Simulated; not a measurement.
# RuRh: a trial structure relaxed, part 2 of 2

Aim: relax a trial structure of RuRh and see where it ends.

DFT PBE, scalar-relativistic, plane waves, PAW. Earlier steps stand in the parts before.

## Step 4: Spin check on a coarse mesh

The input, input.yaml:

```yaml
crystal:
  lattice:
    - [2.6379840009, 0.0, 0.0]
    - [-1.3189920005, 2.2845611596, 0.0]
    - [0.0, 0.0, 5.0460974525]
  atoms:
    - { symbol: Ru, position: [0.0, 0.0, 0.0], spin: 1.0 }
    - { symbol: Rh, position: [0.0, 0.0, 0.5], spin: 1.0 }
basis:
  ecutwfc: 420
kpoints:
  mp_grid: { grid: [6, 6, 4] }
hamiltonian:
  xc: pbe
scf:
  occupations: { method: gaussian, width: 0.1 }
  lower_state_search: "off"
output:
  forces: true
  stress: true
  eigenvalues: true
  populations: true
magnetization:
  spin_polarized: true
```

Command:

```
$ dft run input.yaml --threads 1 --pin off --max-ram 2560MiB --backend cpu --events-out ev --progress --plain --runs-dir out
```

The program printed, shortened:

```text
[...]
SCF converged after 23 iterations
Magnetization: 0.0000 μB (16.5000 up, 16.5000 down)
Absolute magnetization: 0.0000 μB (∫|ρ↑−ρ↓|, with the PAW one-centre terms)
Spin contamination: 0.0000 ħ² per cell (⟨S²⟩ above its minimum at these occupations)
Per-site moments (μB) at R_I (Å): [(1.0990730853898947e-5, 1.0407575995781249), (1.7850709739756394e-5, 1.0407575995781249)]
Free energy (F): -12280.168551 eV
[...]
E sigma→0 (E₀):  -12280.156965 eV
Entropy (-TS):   -0.023171 eV (-11.585 meV/atom)
Fermi energy:    20.087099 eV
[...]
--- Forces (eV/Å), atoms counted from 1 ---
  atom   1  Ru    -0.00000000     0.00000000     0.00000000
  atom   2  Rh     0.00000000     0.00000000     0.00000000
[...]
--- Stress (GPa, compression-positive) ---
       -0.072171       0.000000      -0.000000
       -0.000000      -0.072171       0.000000
       -0.000000       0.000000       0.149337
  P = ⅓ Tr σ = 0.0017 GPa (0.017 kbar)
--- Band table (eV; the first three rows and the last of 42) ---
  k-point 0 ↑: bands = ["-58.4658", "-52.6406", "-26.3759", "-26.0114", "-26.0114", "-22.6368", "-22.0918", "-22.0918", "12.8735", "14.8392", "15.3692", "17.5266", "17.5266", "18.3132", "18.3132", "19.1360", "19.1360", "19.7558", "21.4590", "21.4590", "27.0127", "35.7366"]
[...]
--- Löwdin populations: 2 sites ---
  site symbol       q [e]    m [muB]
     0     Ru     15.9374     0.0000
     1     Rh     16.9021     0.0000
  spilling = 0.004863 (of n_electrons = 33.000000)
```

Wall time 3.6 s (1 thread of Intel Xeon Platinum 8223CL at 3.00GHz (Skylake/Cascade Lake), shared host); peak memory 0.34 GiB.

Per atom:

```csv
atom,Löwdin electrons
Ru1,15.94
Rh2,16.90
```

The Löwdin counts miss 0.16 of the 33 electrons, which the atomic orbitals do not span, so they are no charges.

The same cell is solved with trial moments on Rh and Ru. The largest site moment that stays is 0.00 μB and the cell's total 0.00 μB. The workflow keeps spin only above 0.25 μB on a site, so the next run goes without spin.

## Step 5: Full relaxation

The end of the coarse run is made exact in the group found at a tolerance of 0.06 Å and reduced to its primitive cell.

The input, input.yaml:

```yaml
crystal:
  lattice:
    - [2.6379840009, 0.0, 0.0]
    - [-1.3189920005, 2.2845611596, 0.0]
    - [0.0, 0.0, 5.0460974525]
  atoms:
    - { symbol: Ru, position: [0.0, 0.0, 0.0] }
    - { symbol: Rh, position: [0.0, 0.0, 0.5] }
basis:
  ecutwfc: 420
kpoints:
  mp_grid: { grid: [24, 24, 12] }
hamiltonian:
  xc: pbe
scf:
  occupations: { method: gaussian, width: 0.1 }
output:
  forces: true
  stress: true
  eigenvalues: true
  write_density: true
  write_potential: true
  elf: true
  volumetric_format: npy
relax:
  adjacent_minimum: "off"
  f_tol: 0.01
  max_steps: 80
  cell: { stress_tol: 0.05 }
```

Command:

```
$ dft run input.yaml --threads 1 --pin off --max-ram 2560MiB --backend cpu --events-out ev --progress --plain --runs-dir out
```

The program printed, shortened:

```text
Warning: RAYON_NUM_THREADS=1 ignored (pool sized by the plan → 1); use --threads N
[...]
Pseudopotentials: kind: paw
Pseudopotential: Ru, paw, valence charge 16, recommended cutoff 420 eV (normal), Ru.paw
Pseudopotential: Rh, paw, valence charge 17, recommended cutoff 420 eV (normal), Rh.paw
Functional definition: PBE
[...]
Crystal: 2 atoms, lattice volume = 30.411 Å³
Basis set: ecut = 420 eV, 623 PW (Γ), exchange–correlation on 36×36×72 points (8 copies of the dense FFT grid, shifted against one another)
Bands: 21, of which v1, the nominal top of the filled ones, is band 17 counted from 1 (16 counted from 0)
Symmetry: 24 space group operations
Space group: P6/mmm (ITA 191), of the structure as read, at distance tolerance 3.1e-5 Å
k-points: 427 of 6912
[...]
SCF iter   1: F=—  HF=-12280.241081 eV  |F-HF|=—  |Δ(HF+E_count)|=         —  Δρ=1.16e-2  dr2=5.08e-2  ethr=1.77e-3  ⟨swp⟩=4.9  Hψ=35247  notcnv=0
[...]
  atom   1  Ru    -0.00000000     0.00000000     0.00000000
  atom   2  Rh     0.00000000     0.00000000     0.00000000
[...]
--- Stress (GPa, compression-positive) ---
       -0.008312       0.000000      -0.000000
       -0.000000      -0.008312       0.000000
       -0.000000       0.000000       0.036246
  P = ⅓ Tr σ = 0.0065 GPa (0.065 kbar)
--- Band table (eV; the first three rows and the last of 427) ---
[... band rows left out ...]
[...]
--- Relaxed structure (4 steps of the walk, 4 accepted, 1 SCFs on fresh bases) ---
  F+E_penalty+E_count = -12280.23877805 eV   max|allowed force component| = 4.109e-32 eV/Å   (the final SCF, on the basis selected at the relaxed cell)
  cell:  # Å, volume = 30.3469 Å³
    - [2.635151782841641, 2.8836559832978022e-11, 5.0486768775626046e-20]
    - [-1.3175758914457933, 2.282108386754297, -2.5243384388296365e-20]
    - [9.657418514073154e-20, -1.0793559182692592e-32, 5.046295915237901]
  atoms:
    - { symbol: Ru, position: [-3.5225377983149073e-37, 2.744204580962454e-38, 5.659799424266695e-73] }
    - { symbol: Rh, position: [-3.009265538105056e-36, -2.7442045807930455e-38, 0.5] }
```

Run time: 61 s. Hardware: 1 thread of Intel Xeon Platinum 8223CL at 3.00GHz (Skylake/Cascade Lake), shared host; peak memory 0.57 GiB.

Step by step:

```
step  E - E(step 1) (eV/cell)  largest force component (eV/Å)  pressure (GPa)  volume (Å³)
   1                   0.0000                          0.0000           -0.49        30.41
   2                  -0.0001                          0.0000            0.41        30.29
   3                  -0.0002                          0.0000            0.02        30.35
   4                  -0.0002                          0.0000            0.01        30.35
   5                  -0.0001                          0.0000            0.01        30.35
```

Step 1 is the start. Step 5 repeats the geometry before it on a plane-wave basis chosen anew for that cell, so its energy need not be comparable with the rows above.

|  | before | after | change |
| --- | --- | --- | --- |
| a (Å) | 2.638 | 2.635 | -0.1 % |
| b (Å) | 2.638 | 2.635 | -0.1 % |
| c (Å) | 5.046 | 5.046 | 0.0 % |
| volume (Å³/atom) | 15.21 | 15.17 | -0.2 % |
| shortest distance (Å) | 2.523 | 2.523 | 0.0 % |
| space group (0.01 Å) | P6/mmm | P6/mmm | same |

Forces and stress were held to the start's 24 operations: a distortion of lower symmetry was not tested.

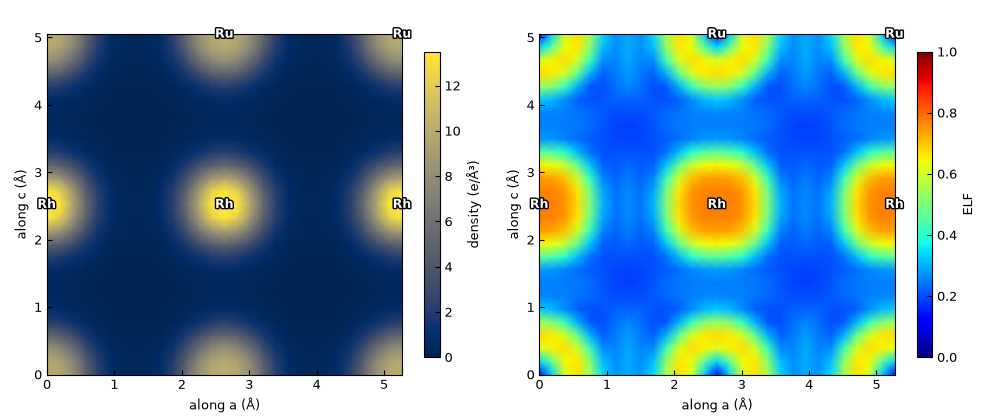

Density (left) and ELF (right) in a lattice plane of the grid's cell (edges 2.64 and 5.05 Å, at 0.000 of the third edge), which holds Ru and Rh. Only atoms in the plane are labelled; the density scale stops at 13.50 e/Å³. Both are smooth fields of the valence electrons: close to the nuclei they are not physical.

## Step 6: Summary of results

This closing draws on all 2 parts. Changes of volume or cell count from the first structure of part 1.

```
                              quantity                                                                       value
symmetry at the end (tolerance 0.05 Å)                                                space group P6/mmm (No. 191)
                     conventional cell  a = 2.635 Å, b = 2.635 Å, c = 5.046 Å, α = 90.00°, β = 90.00°, γ = 120.00°
                                volume                                                               15.17 Å³/atom
              energy over the elements                                                               +0.67 eV/atom
                       gap on the mesh                                                                none (metal)
```

The space group P6/mmm (No. 191) is kept, and the volume per atom grows by 15.6 % from the first guess. With a positive formation energy it can't be a ground state. No finished test with a distortion of lower symmetry is shown, so the end may be a saddle point. Other magnetic orders were not searched.
